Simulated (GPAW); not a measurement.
# Band edges of 6 puckered monolayers below the vacuum level

Where do the band edges of these layers lie against the vacuum, how would they line up in contact, and how far do functional and basis move them?

**Method.** GPAW 26.7.0 with PAW setups. Cells and atoms relaxed with plane waves and PBE; single points at that geometry with a dipole layer: plane waves (PBE, LDA) and dzp orbitals (PBE). IE and EA are the highest filled and lowest empty Kohn-Sham levels on the mesh below the vacuum level of the upper face; the step is the upper less the lower vacuum level.

What came out:

| layer | a (Å) | IE | EA | IE LDA | EA LDA | IE dzp | step |
| --- | --- | --- | --- | --- | --- | --- | --- |
| puckered GeS | 4.426 | 5.09 | 3.33 | 5.31 | 3.68 | 5.10 | 0.00 |
| puckered PAs | 4.700 | 4.87 | 3.95 | 5.07 | 4.23 | 4.78 | 0.00 |
| puckered SnS | 4.318 | 4.69 | 3.15 | 4.95 | 3.51 | 4.67 | 0.00 |
| puckered GeSe | 4.254 | 4.60 | 3.35 | 4.89 | 3.69 | 4.63 | 0.00 |
| puckered SnSe | 4.410 | 4.55 | 3.43 | 4.84 | 3.79 | 4.54 | 0.00 |
| puckered SnTe | 4.625 | 4.39 | 3.13 | 4.69 | 3.46 | 4.35 | 0.00 |

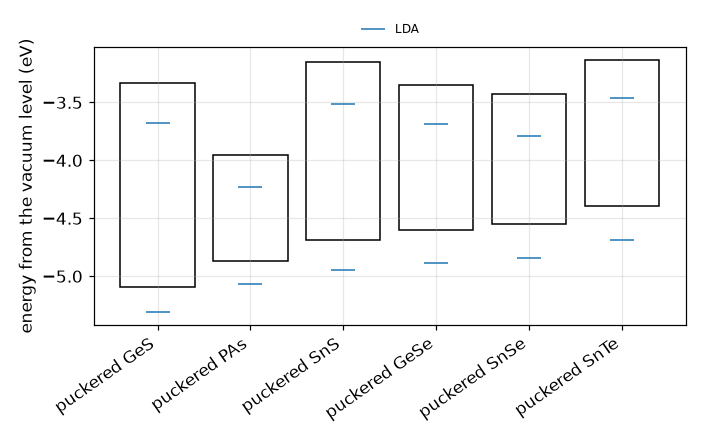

PBE gaps (boxes) below the vacuum level, with the LDA edges.

What this shows: The ionisation energy runs from 5.09 eV (puckered GeS) to 4.39 eV (puckered SnTe), and the gap on the mesh, IE − EA, from 0.92 eV (puckered PAs) to 1.76 eV (puckered GeS). LDA changes IE by +0.20 to +0.30 eV and the gap by −0.13 to −0.03 eV; the orbital basis changes IE by −0.09 to +0.03 eV. By Anderson's rule, puckered GeS beside puckered SnTe has a valence offset of 5.09 − 4.39 = 0.70 eV and a conduction offset of 3.33 − 3.13 = 0.20 eV, a staggered (type II) line-up, though by a margin inside the error of semilocal gaps.

What the numbers leave out: Energies are in eV, PBE unless marked. Semilocal gaps are too small, edges off the mesh are missed, and spin-orbit coupling is left out; stability of the layers wasn't tested. Anderson's rule ignores the charge that moves at a real contact.

Measured cost of this study's runs, whether or not they are used above (GPAW, 4 atoms), on shared hosts:

| run | level | formula | k-mesh | cutoff | basis | hardware | runs | wall time |
| --- | --- | --- | --- | --- | --- | --- | --- | --- |
| relaxation | PBE | GeS; GeSe; SnTe | 6×6 to 7×7 | 600 eV | – | 1 thread of Arm Neoverse V1 | 3 | 7.4 to 51 min each |
| whole script | PBE | GeS; GeSe; SnTe | 6×6 to 7×7 | various | various | 1 thread of Arm Neoverse V1 | 6 | 24 to 79 s each |
| whole script | LDA | GeS; GeSe; SnTe | 6×6 to 7×7 | 400 eV | – | 1 thread of Arm Neoverse V1 | 3 | 26 to 77 s each |
| relaxation | PBE | AsP; SnS; SnSe | 6×7 to 7×7 | 600 eV | – | 1 thread of Arm Neoverse V2 | 3 | 10 to 40 min each |
| whole script | PBE | AsP; SnS; SnSe | 6×7 to 7×7 | various | various | 1 thread of Arm Neoverse V2 | 6 | 29 to 67 s each |
| whole script | LDA | AsP; SnS; SnSe | 6×7 to 7×7 | 400 eV | – | 1 thread of Arm Neoverse V2 | 3 | 28 to 69 s each |
